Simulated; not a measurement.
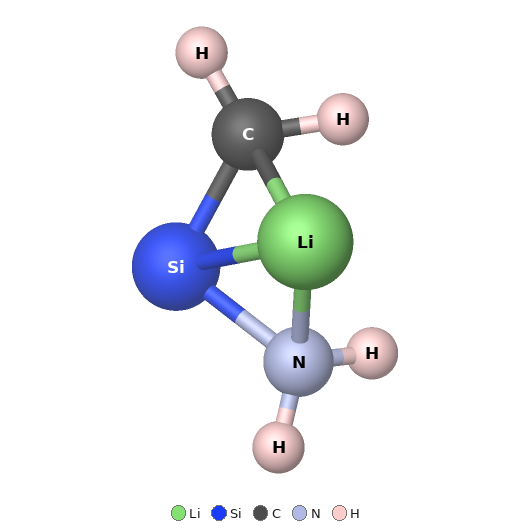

The computed structure is the end point of a PBE0-D4/def2-TZVP optimisation. No frequency run is at hand to confirm it as a minimum. Method: RKS PBE0-D4/def2-TZVP.

Give the dipole moment at this level.

Answer. 5.26 D.

What is the dispersion correction?

Answer. −12.9 kJ/mol.

Timing: the PBE0-D4/def2-TZVP relaxation behind this (8 atoms in its input) needed 87 s on 2 threads of Intel Xeon Platinum 8488C. The host was shared, and the program was a development build.
